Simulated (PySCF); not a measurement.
NMR shielding calculation of Si4N3H3Cl10

Si4N3H3Cl10, SMILES Cl[Si](Cl)(Cl)N[Si](Cl)(N[Si](Cl)(Cl)Cl)N[Si](Cl)(Cl)Cl, computed with GIAO B97-D/def2-SVP NMR shielding, non-relativistic, gas phase (PySCF 2.14.0).

The geometry comes from this level: GFN2-xTB. Figures and captions count atoms from 1; the log counts them from 0 in places.

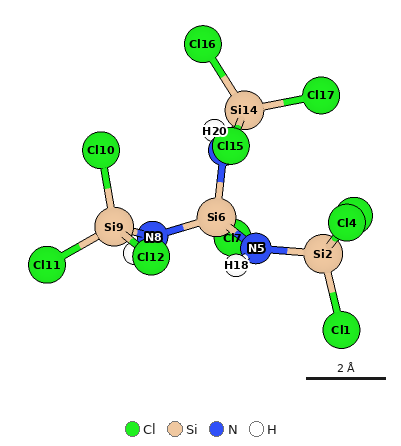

*The structure (ball-and-stick view, seen on its broad side; atoms are numbered from 1 in the order of the input).*

Bond lengths as drawn: Cl–Si 1.99 to 2.01 Å, H–N 1.01 Å and N–Si 1.73 to 1.74 Å.

The input
```
{"job": {"kind": "nmr", "xc": "B97-D", "basis": "def2-SVP", "pop": false, "scf": {"damp": 0.3}}, "charge": 0, "multiplicity": 1}
Cl    -3.390358     2.902767     0.195507
Si    -2.529733     1.189381     0.789382
Cl    -3.622412    -0.388347     0.230347
Cl    -2.249051     1.205239     2.776842
N     -0.987092     1.070203     0.008018
Si    -0.347417    -0.117900    -1.068455
Cl    -1.541274    -0.481368    -2.623405
N      1.139575     0.505237    -1.714245
Si     2.608264     0.911444    -0.905006
Cl     3.434341    -0.716314    -0.073799
Cl     3.818511     1.690729    -2.304676
Cl     2.198081     2.267829     0.520899
N     -0.095804    -1.607321    -0.215357
Si     0.136272    -1.980740     1.462035
Cl     0.918196    -0.391858     2.391825
Cl     1.392851    -3.545854     1.513984
Cl    -1.620823    -2.462144     2.306451
H     -0.335987     1.804738     0.244945
H      1.163362     0.563196    -2.719294
H     -0.089501    -2.418917    -0.815999
```

The first line tells a small driver script what to run in PySCF; the rest is the geometry in Å.

Run on 1 CPU thread, shared host.

Launched with:
```bash
OMP_NUM_THREADS=1 python <driver script> task.json out
```

The program's output
```
damping 0.30 in the first 6 cycles
final grid: 214256 points
cycle   1  E = -5924.5482259383  dE =  2.502e+00  |g| = 1.108e+00  |ddm| = 5.451e+00
cycle   2  E = -5924.6628646142  dE = -1.146e-01  |g| = 8.671e-01  |ddm| = 2.025e+00
cycle   3  E = -5924.7000931195  dE = -3.723e-02  |g| = 7.723e-01  |ddm| = 1.584e+00
cycle   4  E = -5924.7094815330  dE = -9.388e-03  |g| = 7.422e-01  |ddm| = 1.436e+00
cycle   5  E = -5924.7173578935  dE = -7.876e-03  |g| = 7.281e-01  |ddm| = 1.377e+00
cycle   6  E = -5924.3266726508  dE =  3.907e-01  |g| = 1.455e+00  |ddm| = 2.155e+00
cycle   7  E = -5923.2681708935  dE =  1.059e+00  |g| = 2.611e+00  |ddm| = 3.684e+00
cycle   8  E = -5924.8254504246  dE = -1.557e+00  |g| = 2.183e-01  |ddm| = 2.297e+00
cycle   9  E = -5924.8313297717  dE = -5.879e-03  |g| = 1.690e-01  |ddm| = 4.960e-01
cycle  10  E = -5924.8392744716  dE = -7.945e-03  |g| = 2.877e-02  |ddm| = 2.399e-01
cycle  11  E = -5924.8395247776  dE = -2.503e-04  |g| = 4.683e-03  |ddm| = 4.677e-02
cycle  12  E = -5924.8395293274  dE = -4.550e-06  |g| = 2.617e-03  |ddm| = 8.669e-03
cycle  13  E = -5924.8395309080  dE = -1.581e-06  |g| = 6.986e-04  |ddm| = 3.215e-03
cycle  14  E = -5924.8395310126  dE = -1.046e-07  |g| = 2.229e-04  |ddm| = 8.853e-04
cycle  15  E = -5924.8395310243  dE = -1.172e-08  |g| = 4.752e-05  |ddm| = 2.755e-04
cycle  16  E = -5924.8395310249  dE = -5.839e-10  |g| = 1.104e-05  |ddm| = 6.665e-05
converged SCF energy = -5924.8395310249

GIAO shielding tensors (ppm)
atom      isotropic    diamagn.    paramagn.     s11        s22        s33       span
  0 Cl     822.985    1145.796    -322.811    727.275    763.720    977.962    250.687
  1 Si     414.745     882.056    -467.311    394.828    419.196    430.213     35.385
  2 Cl     848.715    1150.131    -301.416    760.894    808.101    977.151    216.257
  3 Cl     817.046    1149.685    -332.639    720.235    766.717    964.188    243.953
  4 N      183.611     325.305    -141.694    152.049    179.530    219.254     67.205
  5 Si     450.563     889.526    -438.963    434.939    448.399    468.351     33.413
  6 Cl     900.053    1151.095    -251.041    834.094    843.050   1023.016    188.921
  7 N      188.732     321.165    -132.433    157.391    165.804    243.000     85.609
  8 Si     414.109     881.799    -467.690    397.471    417.066    427.789     30.318
  9 Cl     810.078    1150.295    -340.217    714.435    759.975    955.823    241.388
 10 Cl     845.780    1144.974    -299.194    758.363    769.366   1009.610    251.247
 11 Cl     820.536    1152.114    -331.578    728.111    767.003    966.494    238.383
 12 N      180.535     323.230    -142.695    154.489    167.121    219.996     65.506
 13 Si     414.139     883.374    -469.235    395.359    415.557    431.502     36.142
 14 Cl     824.102    1155.051    -330.949    736.780    785.800    949.725    212.945
 15 Cl     839.527    1147.311    -307.785    750.313    774.257    994.010    243.697
 16 Cl     804.204    1149.050    -344.846    713.140    750.770    948.703    235.563
 17 H       29.319      39.334     -10.015     21.138     27.892     38.926     17.789
 18 H       30.115      31.665      -1.550     21.317     31.644     37.382     16.065
 19 H       30.401      33.808      -3.407     23.818     30.870     36.514     12.696
```

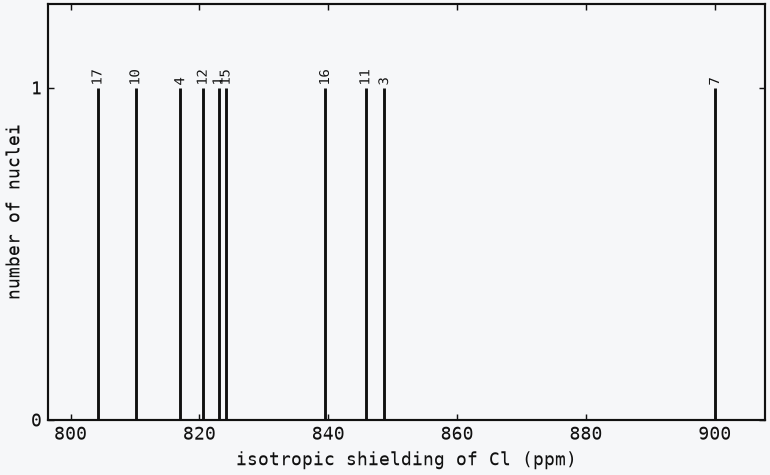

*Isotropic shieldings of the chlorine nuclei in this fixed geometry, labelled by atom number; shielding grows to the right, so chemical shift grows to the left.*

The least shielded is Cl17 (804.2 ppm), the most shielded Cl7 (900.1 ppm).

Summary

```csv
quantity,value
outcome,converged
total energy,−5924.839531 hartree
HOMO,−6.46 eV
LUMO,−0.60 eV
dipole moment,1.98 D
"isotropic shielding, Cl",804.2 to 900.1 ppm
"isotropic shielding, Si",414.1 to 450.6 ppm
"isotropic shielding, N",180.5 to 188.7 ppm
"isotropic shielding, H",29.3 to 30.4 ppm
wall time,3.4 min
peak memory,2 GiB
```

Hardware: one thread of Intel Xeon Platinum 8488C. The machine was shared with other jobs.
